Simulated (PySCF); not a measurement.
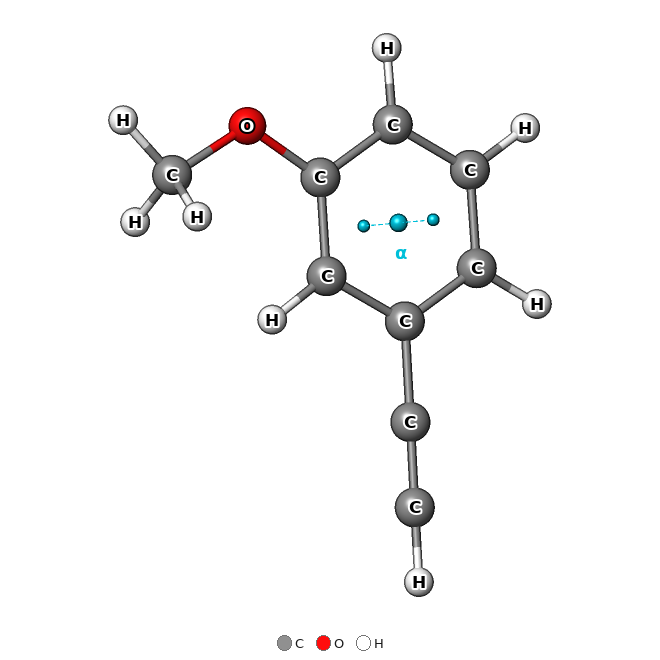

The small points mark where nucleus-independent chemical shifts (NICS) were computed: at the centre of each lettered ring and 1 Å above and below it. The computed structure is the end point of a GFN2-xTB optimisation. No frequency run is at hand to confirm it as a minimum. Properties computed with GIAO PBE0/pcSseg-1 NMR shielding, non-relativistic, gas phase (PySCF 2.14.0).

Give NICS(0), NICS(1) and the out-of-plane component NICS(1)zz for each ring (means of the two sides).

```json
{"ring": "α", "members": "C6", "NICS(0)": "−9.4", "NICS(1)": "−10.9", "NICS(1)zz": "−25.9"}
```

Values in ppm.

### What do the values say about the ring currents?

Ring α: diatropic, as in an aromatic ring. NICS is one index among several.

Timing: the PBE0/pcSseg-1 NMR shielding run behind this (18 atoms in its input) took 2.4 min of wall time on one thread of Intel Xeon at 2.5 GHz, with a peak memory of 0.9 GiB. The host was shared with other jobs, which can slow a run.
